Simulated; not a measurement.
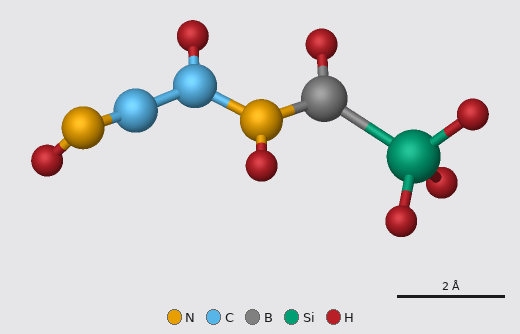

C2H7BN2Si, before the relaxation. The picture is a ball-and-stick view, seen at a tilt.

The start comes from PBE-D4/def2-SVP.

The calculation used RKS PBE0-D4/def2-TZVP.

The input:
```yaml
crystal:
  periodic: [false, false, false]
  atoms:
    - {symbol: N, position_ang: [-0.328535, -3.720870, 0.733854]}
    - {symbol: C, position_ang: [0.140746, -2.575624, 0.725168]}
    - {symbol: C, position_ang: [0.716257, -1.387695, 0.537845]}
    - {symbol: N, position_ang: [0.065034, -0.246292, 0.025598]}
    - {symbol: B, position_ang: [0.609515, 1.042077, -0.126784]}
    - {symbol: Si, position_ang: [-0.516294, 2.522355, -0.907406]}
    - {symbol: H, position_ang: [-0.800379, -4.000618, 1.613582]}
    - {symbol: H, position_ang: [1.769868, -1.254748, 0.828055]}
    - {symbol: H, position_ang: [-0.900883, -0.421650, -0.268752]}
    - {symbol: H, position_ang: [1.764443, 1.202137, 0.230831]}
    - {symbol: H, position_ang: [-0.671247, 3.681746, 0.047764]}
    - {symbol: H, position_ang: [0.082406, 3.085982, -2.174372]}
    - {symbol: H, position_ang: [-1.910231, 2.038500, -1.250683]}
basis:
  gaussian: {orbitals: def2-TZVP}
hamiltonian: {xc: pbe0, dispersion: d4}
relax: {f_tol: 0.005, max_steps: 150}
```

Command:
```bash
dft run in.yaml --threads 4 --pin off --events-out ev --progress --plain --max-ram 10444MiB
```

### Predict the outcome.

The largest move after the best rigid fit is that of H7, 0.068 Å. By element the largest moves are H 0.068 Å, N 0.044 Å, C 0.033 Å, B 0.022 Å, Si 0.018 Å. Among the contacts that change: C2–C3 1.333 → 1.312 Å, B5–H10 1.220 → 1.199 Å, Si6–H11 1.510 → 1.491 Å, C3–H8 1.101 → 1.082 Å. After 9 accepted moves (10 points after the start) the energy has fallen by 6.24 kJ/mol. Largest force component: 1 eV/Å at the start, 0.0026 eV/Å at the end. The line search rejected the trial step at point 3 of the run, counted from 0.

History of the run:

| step | E − E(0), kJ/mol | largest force component, eV/Å | note |
| --- | --- | --- | --- |
| 0 | 0.00 | 1.0013 |  |
| 1 | -5.82 | 0.2061 |  |
| 2 | -6.07 | 0.1022 |  |
| 3 | -5.85 | 0.1794 | rejected |
| 4 | -6.22 | 0.0441 |  |
| 5 | -6.23 | 0.0255 |  |
| 6 | -6.24 | 0.0166 |  |
| 7 | -6.24 | 0.0071 |  |
| 8 | -6.24 | 0.0071 |  |
| 9 | -6.24 | 0.0056 |  |
| 10 | -6.24 | 0.0026 |  |

The structure at the end:

```xyz
13

N    -0.3214   -3.6774    0.7360
C     0.1507   -2.5512    0.7061
C     0.7144   -1.3799    0.5299
N     0.0553   -0.2505    0.0187
B     0.5971    1.0240   -0.1229
Si   -0.5165    2.5057   -0.9002
H    -0.7845   -3.9345    1.6088
H     1.7505   -1.2466    0.8127
H    -0.8945   -0.4277   -0.2750
H     1.7313    1.1765    0.2355
H    -0.6633    3.6408    0.0555
H     0.0921    3.0571   -2.1445
H    -1.8905    2.0290   -1.2459
```

The end point in the same view:

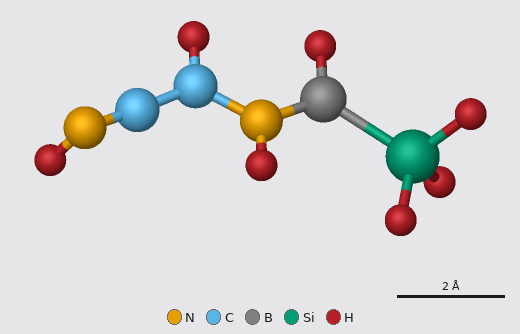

Timing: the PBE0-D4/def2-TZVP relaxation behind this (13 atoms in its input) needed 51 s of wall time on 4 threads of Arm Neoverse V1. The host was shared, so the time is rough. The program was a development build.
